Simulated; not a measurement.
**Pulling apart: O, between In atomic chains**

Aim: conductance and force as the electrodes are drawn apart.

Main program and level: unnamed code; DFT PBE, plane waves, PAW; relaxation of a junction, electrodes held but for their tips, in the first sound run; inputs show where later runs differ.

## (1) The starting structure

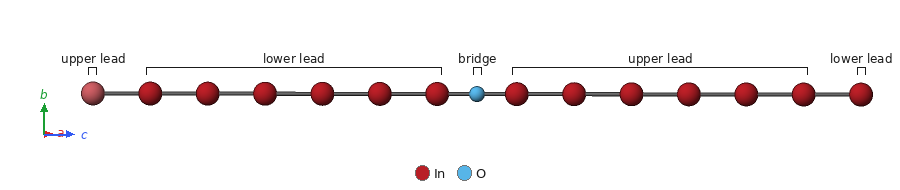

The cell as given, from the side, with the c axis across the page (indium red, oxygen blue). Some periodic images of atoms are drawn too.

The cell holds 13 atoms: 12 In and 1 O. Its edges and angles: a = 7.000 Å, b = 7.000 Å, c = 35.302 Å, α = 90.0°, β = 90.0°, γ = 90.0°. Electrodes: In atomic chain; the apex atoms were set 3.952 Å apart. Regions: lower lead, 6 atoms (6 In); bridge, 1 atom (1 O); upper lead, 6 atoms (6 In). Vacuum lies along a and b. The structure is stacked along c, and the current runs across the ab planes.

## (2) Relaxing the junction, displacement 0 Å

The bridge and the electrodes' tips relax, while 8 atoms stay at the lead's spacing, so that the ends still repeat as a lead. The cutoff is set under the files' recommended one to save time.

File input.yaml:

```yaml
crystal:
  lattice:
    - [7.0, 0.0, 0.0]
    - [0.0, 7.0, 0.0]
    - [0.0, 0.0, 35.302]
  atoms:
    - { symbol: In, position: [0.5, 0.5, 0.0] }
    - { symbol: In, position: [0.5, 0.5, 0.08073197] }
    - { symbol: In, position: [0.5, 0.5, 0.16146394] }
    - { symbol: In, position: [0.5, 0.5, 0.24219591] }
    - { symbol: In, position: [0.5, 0.5, 0.322927879] }
    - { symbol: In, position: [0.5, 0.5, 0.403659849] }
    - { symbol: O, position: [0.5, 0.5, 0.459634015], spin: 0.4 }
    - { symbol: In, position: [0.5, 0.5, 0.515608181] }
    - { symbol: In, position: [0.5, 0.5, 0.596340151] }
    - { symbol: In, position: [0.5, 0.5, 0.677072121] }
    - { symbol: In, position: [0.5, 0.5, 0.75780409] }
    - { symbol: In, position: [0.5, 0.5, 0.83853606] }
    - { symbol: In, position: [0.5, 0.5, 0.91926803] }
magnetization:
  spin_polarized: true
kpoints:
  mp_grid: { grid: [1, 1, 1] }
scf:
  occupations: { method: fermi_dirac, width: 0.1 }
hamiltonian:
  xc: pbe
relax:
  constraints: [{ sites: [0, 1, 2, 3, 9, 10, 11, 12] }]
  f_tol: 0.07
  max_steps: 30
basis:
  ecutwfc: "340 eV"
```

On the command line:

```
$ dft run input.yaml --threads 4 --pin off --max-ram 16384MiB --backend cpu --events-out ev --progress --plain --runs-dir out
```

Numbers of over 12 decimals in the logs are rounded to 6 here.

The log of the run:

```text
Warning: basis.ecutwfc = 340 eV is below the records' recommended 420 eV, and the density's cutoff is lower with it unless basis.ecutrho_ratio is high enough to keep the records' density cutoff: compare with a run at a higher cutoff
Engine: dft, aarch64-unknown-linux-gnu
Pseudopotentials: kind: paw
Pseudopotential: In, paw, valence charge 13, recommended cutoff 420 eV (normal), In.paw
Pseudopotential: O, paw, valence charge 6, recommended cutoff 420 eV (normal), O.paw
Functional definition: PBE
  parameter kappa = 0.804
  parameter beta = 0.066725
  exchange = pbe_x(kappa = kappa, mu = beta*pi^2/3)
  correlation = pbe_c(beta = beta)
Crystal: 13 atoms, lattice volume = 1729.798 Å³
Basis set: ecut = 340 eV, 24671 PW (Γ), exchange–correlation on 90×90×432 points (8 copies of the dense FFT grid, shifted against one another)
Bands: 98, of which v1, the nominal top of the filled ones, is band 81 counted from 1 (80 counted from 0)
Symmetry: 16 space group operations
Space group: P4/mmm (ITA 123), of the structure as read, at distance tolerance 1.2e-4 Å
Magnetic group: BNS 123.339 (UNI 999), of the structure as read, at distance tolerance 1.2e-4 Å
k-points: 1
Non-local potential: In, projectors of the file, l = 0: 2, l = 1: 2, l = 2: 2, l = 3: 2
Non-local potential: O, projectors of the file, l = 0: 2, l = 1: 2, l = 2: 1
PAW form: soft (Blöchl's): semilocal exchange-correlation on the pseudo side does not see the compensation charge
PAW one-centre angular grid: In, 590 points (default); XC on 64 Gauss nodes
PAW one-centre angular grid: O, 110 points (default); XC on 64 Gauss nodes
Initial density: superposition of atomic densities (neutral atoms: chi_scale 0, normalization atom)
Starting moments: Σ|m| = 0.4 μB on 1 of 13 sites
Initial wavefunctions: pseudopotential atomic-orbital guess
Functional: x = pbe(κ = 0.804, μ = 0.219515), c = pbe(β = 0.066725)
SCF iter   1: F=—  HF=-67730.486645 eV  |F-HF|=—  |Δ(HF+E_count)|=         —  Δρ=1.46e-2 (↑9.71e-3 ↓1.46e-2)  dr2=1.57e1  dr2_m=1.09e-1  M=0.018 μB ∫|m|=0.082 μB  β_m=0.30  ethr=3.10e-3  ⟨swp⟩=5.0  Hψ=648  notcnv=0
preconditioner: auto → LDOS  [metal: Δε(μ)=0.187 eV  Ē_g=13.418 eV  σ=0.100 eV  W_gap=0.43  n_scr=176 (ndim 8)  ℏωp=11.3 eV  f_vac=0.570  D(μ)=22.55/eV (n_scr^D=112)]
spin=Collinear: LDOS preconditioning applied to the charge; magnetization (m = ρ↑ − ρ↓) channel mixes plain (no charge-response kernel on spin).
SCF iter   2: F=—  HF=-67727.513970 eV  |F-HF|=—  |Δ(HF+E_count)|=    2.97e0  Δρ=7.06e-3 (↑4.20e-3 ↓7.06e-3)  dr2=4.98e0  dr2_m=4.99e-2  M=0.014 μB ∫|m|=0.084 μB  β_m=0.30  ethr=3.10e-3  ⟨swp⟩=2.0  Hψ=422  notcnv=0
SCF iter   3: F=—  HF=-67726.521892 eV  |F-HF|=—  |Δ(HF+E_count)|=   9.92e-1  Δρ=4.44e-3 (↑4.44e-3 ↓2.57e-3)  dr2=1.33e0  dr2_m=2.22e-2  M=0.018 μB ∫|m|=0.103 μB  β_m=0.30  ethr=3.08e-3  ⟨swp⟩=2.0  Hψ=422  notcnv=0
SCF iter   4: F=—  HF=-67726.697499 eV  |F-HF|=—  |Δ(HF+E_count)|=   1.76e-1  Δρ=4.94e-3 (↑3.06e-3 ↓4.94e-3)  dr2=1.49e0  dr2_m=1.54e-2  M=0.012 μB ∫|m|=0.068 μB  β_m=0.30  ethr=8.19e-4  ⟨swp⟩=2.0  Hψ=422  notcnv=0
SCF iter   5: F=—  HF=-67726.404199 eV  |F-HF|=—  |Δ(HF+E_count)|=   2.93e-1  Δρ=1.60e-3 (↑1.60e-3 ↓6.18e-4)  dr2=1.37e-1  dr2_m=7.61e-3  M=0.015 μB ∫|m|=0.070 μB  β_m=0.30  ethr=8.19e-4  ⟨swp⟩=2.0  Hψ=422  notcnv=0
SCF iter   6: F=—  HF=-67726.410992 eV  |F-HF|=—  |Δ(HF+E_count)|=   6.79e-3  Δρ=1.31e-3 (↑2.79e-4 ↓1.31e-3)  dr2=5.67e-2  dr2_m=5.04e-3  M=0.013 μB ∫|m|=0.057 μB  β_m=0.30  ethr=8.44e-5  ⟨swp⟩=2.0  Hψ=418  notcnv=0
SCF iter   7: F=—  HF=-67726.402433 eV  |F-HF|=—  |Δ(HF+E_count)|=   8.56e-3  Δρ=5.98e-4 (↑3.38e-4 ↓5.98e-4)  dr2=4.46e-3  dr2_m=3.04e-3  M=0.012 μB ∫|m|=0.051 μB  β_m=0.30  ethr=3.50e-5  ⟨swp⟩=2.0  Hψ=348  notcnv=0
Mixer restart at iter 7: flushing history
spin-set hold released at iteration 7 (site moments contracting): the magnetisation degrees of freedom join the quasi-Newton model from the next iteration; the mixer history was flushed
SCF iter   8: F=—  HF=-67726.403119 eV  |F-HF|=—  |Δ(HF+E_count)|=   6.86e-4  Δρ=4.19e-4 (↑3.11e-4 ↓4.19e-4)  dr2=1.84e-3  dr2_m=1.88e-3  M=0.012 μB ∫|m|=0.045 μB  β_m=0.65  ethr=2.75e-6  ⟨swp⟩=1.5  Hψ=226  notcnv=0
SCF iter   9: F=—  HF=-67726.404623 eV  |F-HF|=—  |Δ(HF+E_count)|=   1.50e-3  Δρ=1.31e-4 (↑4.88e-5 ↓1.31e-4)  dr2=2.59e-4  dr2_m=1.15e-4  M=0.014 μB ∫|m|=0.033 μB  β_m=0.69  ethr=1.13e-6  ⟨swp⟩=2.0  Hψ=365  notcnv=0
SCF iter  10: F=—  HF=-67726.404679 eV  |F-HF|=—  |Δ(HF+E_count)|=   5.57e-5  Δρ=2.56e-5 (↑2.56e-5 ↓1.48e-5)  dr2=5.12e-5  dr2_m=3.35e-6  M=0.018 μB ∫|m|=0.034 μB  β_m=0.84  ethr=6.17e-8  ⟨swp⟩=2.5  Hψ=643  notcnv=0
SCF iter  11: F=—  HF=-67726.404685 eV  |F-HF|=—  |Δ(HF+E_count)|=   6.07e-6  Δρ=9.49e-6 (↑9.49e-6 ↓7.03e-6)  dr2=8.38e-6  dr2_m=4.56e-7  M=0.025 μB ∫|m|=0.043 μB  β_m=0.80  ethr=3.16e-8  ⟨swp⟩=3.0  Hψ=465  notcnv=0
SCF iter  12: F=—  HF=-67726.404688 eV  |F-HF|=—  |Δ(HF+E_count)|=   3.10e-6  Δρ=7.51e-6 (↑7.51e-6 ↓6.56e-6)  dr2=1.71e-6  dr2_m=6.89e-7  M=0.030 μB ∫|m|=0.051 μB  β_m=0.90  ethr=5.18e-9  ⟨swp⟩=3.0  Hψ=400  notcnv=0
SCF iter  13: F=—  HF=-67726.404699 eV  |F-HF|=—  |Δ(HF+E_count)|=   1.08e-5  Δρ=8.59e-6 (↑8.59e-6 ↓8.39e-6)  dr2=2.44e-7  dr2_m=1.12e-6  M=0.042 μB ∫|m|=0.069 μB  β_m=0.95  ethr=1.05e-9  ⟨swp⟩=3.0  Hψ=389  notcnv=0
SCF iter  14: F=—  HF=-67726.404712 eV  |F-HF|=—  |Δ(HF+E_count)|=   1.31e-5  Δρ=1.04e-5 (↑1.04e-5 ↓1.04e-5)  dr2=3.44e-8  dr2_m=1.72e-6  M=0.052 μB ∫|m|=0.086 μB  β_m=0.91  ethr=1.51e-10  ⟨swp⟩=3.0  Hψ=370  notcnv=0
SCF iter  15: F=-67726.404832 eV  HF=-67726.404804 eV  |F-HF|=2.80e-5  |Δ(HF+E_count)|=   9.13e-5  Δρ=1.98e-5 (↑1.98e-5 ↓1.92e-5)  dr2=7.94e-7  dr2_m=5.97e-6  M=0.098 μB ∫|m|=0.160 μB  β_m=0.68  ethr=2.12e-11  ⟨swp⟩=3.0  Hψ=520  notcnv=0  recentre
SCF iter  16: F=-67726.404832 eV  HF=-67726.404804 eV  |F-HF|=2.86e-5  |Δ(HF+E_count)|=   2.53e-7  Δρ=1.96e-5 (↑1.96e-5 ↓1.93e-5)  dr2=1.73e-7  dr2_m=5.99e-6  M=0.098 μB ∫|m|=0.161 μB  β_m=0.39  ethr=2.12e-11  ⟨swp⟩=2.0  Hψ=358  notcnv=0
SCF iter  17: F=-67726.405011 eV  HF=-67726.404950 eV  |F-HF|=6.04e-5  |Δ(HF+E_count)|=   1.47e-4  Δρ=2.88e-5 (↑2.88e-5 ↓2.79e-5)  dr2=1.06e-6  dr2_m=1.28e-5  M=0.144 μB ∫|m|=0.235 μB  β_m=0.50  ethr=2.12e-11  ⟨swp⟩=3.0  Hψ=514  notcnv=0
SCF iter  18: F=-67726.405554 eV  HF=-67726.405406 eV  |F-HF|=1.48e-4  |Δ(HF+E_count)|=   4.56e-4  Δρ=4.77e-5 (↑4.77e-5 ↓4.44e-5)  dr2=1.42e-5  dr2_m=3.35e-5  M=0.236 μB ∫|m|=0.383 μB  β_m=0.60  ethr=2.12e-11  ⟨swp⟩=4.0  Hψ=565  notcnv=0
[...]
preconditioner: auto → LDOS  [metal: Δε(μ)=0.131 eV  Ē_g=13.232 eV  σ=0.100 eV  W_gap=0.32  n_scr=176 (ndim 8)  ℏωp=11.3 eV  f_vac=0.604  D(μ)=17.29/eV (n_scr^D=78)]
spin=Collinear: LDOS preconditioning applied to the charge; magnetization (m = ρ↑ − ρ↓) channel mixes plain (no charge-response kernel on spin).
SCF iter   2: F=—  HF=-67726.484468 eV  |F-HF|=—  |Δ(HF+E_count)|=   1.03e-3  Δρ=3.46e-4 (↑3.46e-4 ↓2.15e-4)  dr2=3.35e-2  dr2_m=3.29e-4  M=0.956 μB ∫|m|=3.833 μB  β_m=0.62  ethr=3.78e-5  ⟨swp⟩=1.0  Hψ=196  notcnv=0
SCF iter   3: F=—  HF=-67726.483578 eV  |F-HF|=—  |Δ(HF+E_count)|=   8.90e-4  Δρ=9.03e-5 (↑9.03e-5 ↓6.94e-5)  dr2=2.02e-3  dr2_m=2.17e-5  M=0.988 μB ∫|m|=3.861 μB  β_m=0.72  ethr=2.07e-5  ⟨swp⟩=1.5  Hψ=202  notcnv=0
SCF iter   4: F=—  HF=-67726.483752 eV  |F-HF|=—  |Δ(HF+E_count)|=   1.73e-4  Δρ=5.30e-5 (↑4.11e-5 ↓5.30e-5)  dr2=4.16e-4  dr2_m=6.43e-6  M=1.005 μB ∫|m|=3.886 μB  β_m=0.73  ethr=1.25e-6  ⟨swp⟩=2.0  Hψ=238  notcnv=0
SCF iter   5: F=—  HF=-67726.483787 eV  |F-HF|=—  |Δ(HF+E_count)|=   3.54e-5  Δρ=4.19e-5 (↑4.19e-5 ↓4.17e-5)  dr2=1.76e-4  dr2_m=2.75e-6  M=1.014 μB ∫|m|=3.904 μB  β_m=0.63  ethr=2.57e-7  ⟨swp⟩=2.0  Hψ=372  notcnv=0
SCF iter   6: F=—  HF=-67726.483783 eV  |F-HF|=—  |Δ(HF+E_count)|=   3.87e-6  Δρ=1.39e-5 (↑1.31e-5 ↓1.39e-5)  dr2=3.77e-5  dr2_m=1.40e-6  M=1.016 μB ∫|m|=3.913 μB  β_m=0.67  ethr=1.09e-7  ⟨swp⟩=2.0  Hψ=354  notcnv=0
SCF iter   7: F=-67726.483790 eV  HF=-67726.483792 eV  |F-HF|=2.23e-6  |Δ(HF+E_count)|=   8.60e-6  Δρ=7.29e-6 (↑7.29e-6 ↓5.87e-6)  dr2=5.89e-6  dr2_m=4.91e-7  M=1.016 μB ∫|m|=3.926 μB  ethr=1.02e-8  ⟨swp⟩=4.0  Hψ=548  notcnv=0
SCF 2 converged in 7 iterations: F = -67726.483790 eV  dr2 = 5.89e-6
relax step   2: F+E_penalty+E_count = -67726.48378959 eV  Δ(F+E_penalty+E_count) = -4.656e-2 eV  max|allowed force component| = 7.467e-2 eV/Å  Δτ_max = 0.0768 Å  (7 SCF iters, dr2 threshold 1.65e-5 eV, accepted)
SCF iter   1: F=—  HF=-67726.484665 eV  |F-HF|=—  |Δ(HF+E_count)|=         —  Δρ=8.33e-5 (↑8.33e-5 ↓5.52e-5)  dr2=2.77e-3  dr2_m=1.73e-5  M=1.010 μB ∫|m|=3.929 μB  β_m=0.30  ethr=1.34e-5  ⟨swp⟩=2.5  Hψ=440  notcnv=0
preconditioner: auto → LDOS  [metal: Δε(μ)=0.124 eV  Ē_g=13.232 eV  σ=0.100 eV  W_gap=0.30  n_scr=176 (ndim 8)  ℏωp=11.3 eV  f_vac=0.604  D(μ)=17.08/eV (n_scr^D=78)]
spin=Collinear: LDOS preconditioning applied to the charge; magnetization (m = ρ↑ − ρ↓) channel mixes plain (no charge-response kernel on spin).
SCF iter   2: F=—  HF=-67726.484642 eV  |F-HF|=—  |Δ(HF+E_count)|=   2.30e-5  Δρ=6.16e-5 (↑6.16e-5 ↓3.66e-5)  dr2=1.24e-3  dr2_m=1.06e-5  M=1.010 μB ∫|m|=3.932 μB  β_m=0.59  ethr=1.71e-6  ⟨swp⟩=1.0  Hψ=226  notcnv=0
SCF iter   3: F=—  HF=-67726.484625 eV  |F-HF|=—  |Δ(HF+E_count)|=   1.64e-5  Δρ=1.75e-5 (↑1.75e-5 ↓1.23e-5)  dr2=5.97e-5  dr2_m=1.24e-6  M=1.011 μB ∫|m|=3.943 μB  β_m=0.67  ethr=7.67e-7  ⟨swp⟩=1.5  Hψ=198  notcnv=0
SCF iter   4: F=—  HF=-67726.484780 eV  |F-HF|=—  |Δ(HF+E_count)|=   1.54e-4  Δρ=8.93e-6 (↑7.86e-6 ↓8.93e-6)  dr2=1.27e-5  dr2_m=5.13e-7  M=1.011 μB ∫|m|=3.952 μB  β_m=0.73  ethr=3.69e-8  ⟨swp⟩=2.0  Hψ=240  notcnv=0
SCF iter   5: F=—  HF=-67726.484783 eV  |F-HF|=—  |Δ(HF+E_count)|=   3.68e-6  Δρ=6.05e-6 (↑6.05e-6 ↓5.85e-6)  dr2=4.75e-6  dr2_m=2.82e-7  M=1.010 μB ∫|m|=3.961 μB  β_m=0.83  ethr=7.86e-9  ⟨swp⟩=2.0  Hψ=249  notcnv=0
SCF iter   6: F=—  HF=-67726.484786 eV  |F-HF|=—  |Δ(HF+E_count)|=   2.45e-6  Δρ=7.00e-6 (↑7.00e-6 ↓6.89e-6)  dr2=3.73e-6  dr2_m=1.63e-7  M=1.008 μB ∫|m|=3.966 μB  β_m=0.68  ethr=2.93e-9  ⟨swp⟩=2.0  Hψ=365  notcnv=0
SCF iter   7: F=—  HF=-67726.484787 eV  |F-HF|=—  |Δ(HF+E_count)|=   1.20e-6  Δρ=2.83e-6 (↑2.83e-6 ↓2.46e-6)  dr2=4.77e-7  dr2_m=9.46e-8  M=1.006 μB ∫|m|=3.971 μB  β_m=0.81  ethr=2.30e-9  ⟨swp⟩=2.0  Hψ=360  notcnv=0
SCF iter   8: F=—  HF=-67726.484788 eV  |F-HF|=—  |Δ(HF+E_count)|=   1.22e-6  Δρ=2.15e-6 (↑2.15e-6 ↓1.79e-6)  dr2=3.71e-7  dr2_m=5.17e-8  M=1.003 μB ∫|m|=3.976 μB  β_m=0.90  ethr=2.95e-10  ⟨swp⟩=2.0  Hψ=348  notcnv=0
SCF iter   9: F=—  HF=-67726.484789 eV  |F-HF|=—  |Δ(HF+E_count)|=   9.38e-7  Δρ=1.39e-6 (↑1.39e-6 ↓1.19e-6)  dr2=1.74e-7  dr2_m=2.00e-8  M=0.999 μB ∫|m|=3.981 μB  β_m=0.88  ethr=2.29e-10  ⟨swp⟩=2.0  Hψ=374  notcnv=0
SCF iter  10: F=-67726.484789 eV  HF=-67726.484789 eV  |F-HF|=1.51e-8  |Δ(HF+E_count)|=   3.78e-7  Δρ=7.67e-7 (↑7.67e-7 ↓6.72e-7)  dr2=2.54e-8  dr2_m=7.25e-9  M=0.997 μB ∫|m|=3.984 μB  ethr=6.17e-11  ⟨swp⟩=4.0  Hψ=570  notcnv=0
SCF 3 converged in 10 iterations: F = -67726.484789 eV  dr2 = 2.54e-8
  greatest PAW one-centre occupation: 0.984 electrons in one spin orbital (limit 2), on the In atom at site 5 (counted from 0), in its partial waves of l = 2
relax step   3: F+E_penalty+E_count = -67726.48478941 eV  Δ(F+E_penalty+E_count) = -9.998e-4 eV  max|allowed force component| = 4.375e-3 eV/Å  Δτ_max = 0.0133 Å  (10 SCF iters, accepted)
SCF converged after 10 iterations
Magnetization: 0.9968 μB (81.4984 up, 80.5016 down)
Absolute magnetization: 4.0318 μB (∫|ρ↑−ρ↓|, with the PAW one-centre terms)
Spin contamination: 0.9982 ħ² per cell (⟨S²⟩ above its minimum at these occupations)
Per-site moments (μB) at R_I (Å): [(-0.067915, 1.175625), (-0.075509, 1.175625), (-0.018742, 1.175625), (0.087662, 1.138458), (0.119055, 1.138458), (0.00523864, 0.821053), (0.00733473, 0.821053), (0.00523864, 0.821053), (0.119055, 1.138458), (0.087662, 1.138458), (-0.018742, 1.175625), (-0.075509, 1.175625), (-0.067915, 1.175625)]
Free energy (F): -67726.484789 eV
Harris-Foulkes:  -67726.484789 eV  (|F-HF|=1.51e-8)
Internal energy: -67725.919235 eV  (E = F + TS)
E sigma→0 (E₀):  -67726.202012 eV
Entropy (-TS):   -0.565554 eV (-43.504 meV/atom)
Fermi energy:    -0.692195 eV
--- Per-component energies (eV) ---
  E_band       = -2085.221589
  E_kinetic    = 3059.553139
  E_local      = -29901.090998  (includes V_loc(G=0)·N_el)
  E_nonlocal   = 4434.422423
  E_hartree    = 12598.974821
  E_xc         = -2653.679859
  E_vxc        = -1274.696412  (∫ρ·V_xc dr)
  E_paw        = -49969.326929  (= ΣΔE_a)
  E_vpaw       = -3601.363310  (= ΣTr[D̂ρ^β])
  E_aug_tail   = 0.004842  (compensation charges beyond the density's cutoff)
  E_ewald      = -5294.776674
  E_smearing   = -0.565554  (= −TS)
  E_closure    = 0.000000  (closes the sum)
  Σ components = -67726.484789   (vs F -67726.484789, Δ=0.00e0)
--- Forces (eV/Å), atoms counted from 1 ---
  atom   1  In    -0.00000000    -0.00000000     0.01119765
  atom   2  In    -0.00000000     0.00000000    -0.08688368
  atom   3  In     0.00000000    -0.00000000    -0.04936177
  atom   4  In     0.00000000     0.00000000    -0.32266144
  atom   5  In     0.00000000     0.00000000     0.00437510
  atom   6  In     0.00000000     0.00000000     0.00168509
  atom   7  O      0.00000000    -0.00000000     0.00000000
  atom   8  In     0.00000000     0.00000000    -0.00168509
  atom   9  In     0.00000000     0.00000000    -0.00437510
  atom  10  In     0.00000000     0.00000000     0.32266144
  atom  11  In     0.00000000    -0.00000000     0.04936177
  atom  12  In    -0.00000000     0.00000000     0.08688368
  atom  13  In    -0.00000000    -0.00000000    -0.01119765
  max |Σ_I F_I| component: 1.73e-18 eV/Å
--- Relaxed structure (3 steps of the walk, 3 accepted, 0 SCFs on fresh bases) ---
  F+E_penalty+E_count = -67726.48478941 eV   max|allowed force component| = 4.375e-3 eV/Å
  atoms:
    - { symbol: In, position: [0.5, 0.5, 7.692307955139337e-11] }
    - { symbol: In, position: [0.5, 0.5, 0.080732] }
    - { symbol: In, position: [0.5, 0.5, 0.161464] }
    - { symbol: In, position: [0.5, 0.5, 0.242196] }
    - { symbol: In, position: [0.5, 0.5, 0.320376] }
    - { symbol: In, position: [0.5, 0.5, 0.403251] }
    - { symbol: O, position: [0.5, 0.5, 0.459634] }
    - { symbol: In, position: [0.5, 0.5, 0.516017] }
    - { symbol: In, position: [0.5, 0.5, 0.598892] }
    - { symbol: In, position: [0.5, 0.5, 0.677072] }
    - { symbol: In, position: [0.5, 0.5, 0.757804] }
    - { symbol: In, position: [0.5, 0.5, 0.838536] }
    - { symbol: In, position: [0.5, 0.5, 0.919268] }
```

Wall time 34 s (4 threads of Arm Neoverse V2, shared host); peak memory 1.3 GiB; 2.1 min of CPU time.

The steps of the relaxation:

```tsv
step	energy less that of the first step (eV)	largest force component (eV/Å)
1	0.0000	0.5144
2	-0.0466	0.0747
3	-0.0476	0.0044
```

The run keeps the 16 symmetry operations that it works with, so distortions that break them were not tested.

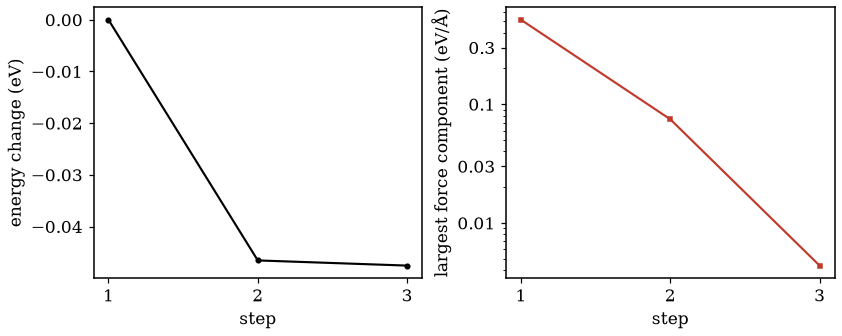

Energy and largest force along the relaxation.

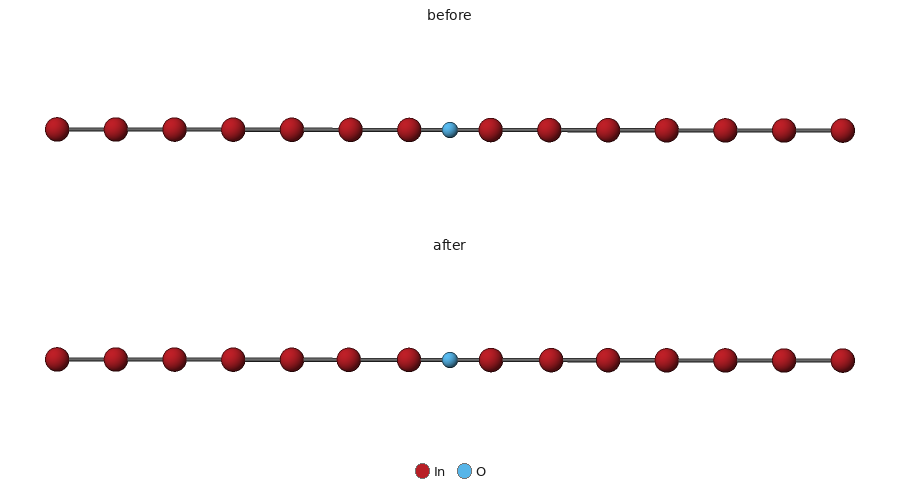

Before and after, at one scale.

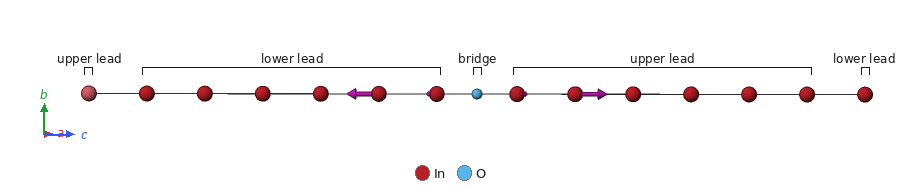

Displacements in the relaxation, exaggerated; the longest in the cell stands for 0.09 Å. Some periodic images of atoms are drawn too.

The atoms that moved most (Å):

```tsv
atom	dx	dy	dz	length
In9	0.000	0.000	0.090	0.090
In5	0.000	0.000	-0.090	0.090
In8	0.000	0.000	0.014	0.014
In6	0.000	0.000	-0.014	0.014
```

Final coordinates:

```cif
data_structure
_symmetry_space_group_name_H-M 'P 1'
_symmetry_Int_Tables_number 1
_cell_length_a 7.0000
_cell_length_b 7.0000
_cell_length_c 35.3020
_cell_angle_alpha 90.000
_cell_angle_beta 90.000
_cell_angle_gamma 90.000
_cell_volume 1729.80
loop_
_atom_site_label
_atom_site_type_symbol
_atom_site_fract_x
_atom_site_fract_y
_atom_site_fract_z
_atom_site_occupancy
In1 In 0.50000 0.50000 0.00000 1
In2 In 0.50000 0.50000 0.08073 1
In3 In 0.50000 0.50000 0.16146 1
In4 In 0.50000 0.50000 0.24220 1
In5 In 0.50000 0.50000 0.32038 1
In6 In 0.50000 0.50000 0.40325 1
O7 O 0.50000 0.50000 0.45963 1
In8 In 0.50000 0.50000 0.51602 1
In9 In 0.50000 0.50000 0.59889 1
In10 In 0.50000 0.50000 0.67707 1
In11 In 0.50000 0.50000 0.75780 1
In12 In 0.50000 0.50000 0.83854 1
In13 In 0.50000 0.50000 0.91927 1
```

Numbers from this step:

```
energy at zero smearing : -67726.2020 eV
total moment            : 0.9968 μB
absolute moment         : 4.032 μB
```

(Continued in part 2 of 4.)

[Logs are printed without paths, hosts, clocks, repeated set-up lines and the standing remarks that a program may print on its own settings, such as how far it seeks lower states.]

[Hosts, paths, dates, database ids (printed as entryN), source tags and the programs' standing remarks are cut or masked in the printed files.]
